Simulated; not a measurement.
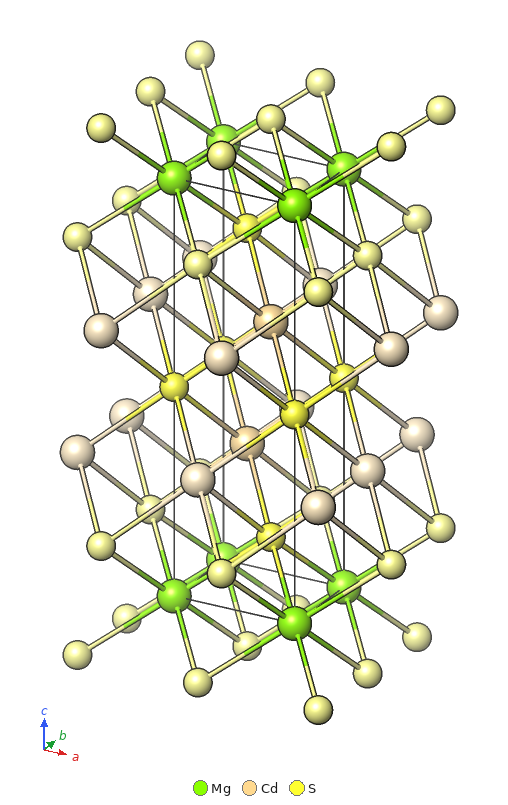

Crystal structure, ball-and-stick style, seen slightly off an axis. One simulation cell is framed, with atoms on its boundary repeated. Bonded atoms from the next cells complete the picture, in fainter colours.

This input was run:
```yaml
crystal:
  lattice:
    - [3.826559142, 0.0, 0.0]
    - [-1.913279571, 3.313897426, 0.0]
    - [0.0, 0.0, 9.3808635501]
  atoms:
    - { symbol: Mg, position: [0.0, 0.0, 0.0] }
    - { symbol: Cd, position: [0.3333333333, 0.6666666667, 0.3288206439] }
    - { symbol: Cd, position: [0.6666666667, 0.3333333333, 0.6711793561] }
    - { symbol: S, position: [0.0, 0.0, 0.5] }
    - { symbol: S, position: [0.6666666667, 0.3333333333, 0.1558803438] }
    - { symbol: S, position: [0.3333333333, 0.6666666667, 0.8441196562] }
basis:
  ecutwfc: 500
kpoints:
  mp_grid: { grid: [12, 12, 4] }
  band_path:
    path:
      - [[0.0, 0.0, 0.0], [0.5, 0.0, 0.0], [0.33333333, 0.33333333, 0.0], [0.0, 0.0, 0.0], [0.0, 0.0, 0.5], [0.5, 0.0, 0.5], [0.33333333, 0.33333333, 0.5], [0.0, 0.0, 0.5]]
      - [[0.5, 0.0, 0.5], [0.5, 0.0, 0.0]]
      - [[0.33333333, 0.33333333, 0.5], [0.33333333, 0.33333333, 0.0]]
    npoints: 14
hamiltonian:
  xc: r2scan
scf:
  occupations: { method: gaussian, width: 0.02 }
  n_extra_bands: 15
output:
  forces: true
  stress: true
  eigenvalues: true
  populations: true
  dos: { projected: true, de: 0.02, nscf_kmesh: { grid: [18, 18, 6] } }
  bader: true
  write_density: true
  write_potential: true
  elf: true
  volumetric_format: npy
```
Run as:
```sh
dft run input.yaml --threads 1 --pin off --max-ram 2560MiB --backend cpu --events-out ev --progress --plain --runs-dir out
```

Results below were computed with an electronic-structure code, DFT r2SCAN, scalar-relativistic, plane waves, PAW; the settings were an energy cutoff of 500 eV, a 12×12×4 sampling of the Brillouin zone, Gaussian smearing of 0.02 eV, no spin polarisation.

**What are the atomic charges by Bader's partition?**

Mg +1.71 e; Cd +1.04 e; S -1.37 to -1.03 e.

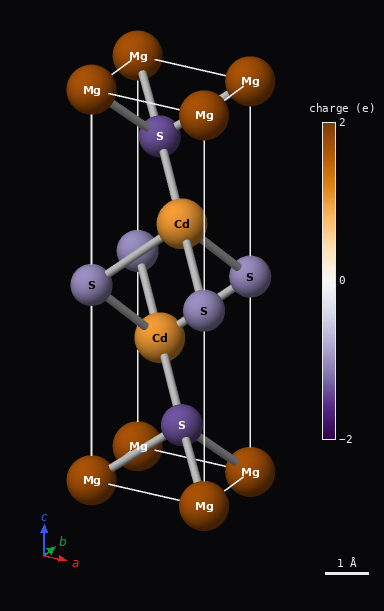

The atoms coloured by those charges.

Starting structure: a structure type filled with these elements by a generator (whether the compound takes this form wasn't checked). Earlier steps of the study, as a rule a relaxation of our own, may have changed the cell and positions, so they can lie some per cent off the listed ones. The program was used for an electronic-structure calculation on it.

Timing: the r2SCAN single point behind this (6 atoms in its input) took 5.4 min of wall time on one thread of Intel Xeon at 2.5 GHz (Skylake/Cascade Lake), with a peak memory of 1.2 GiB. The host was shared, and the program was a development build.
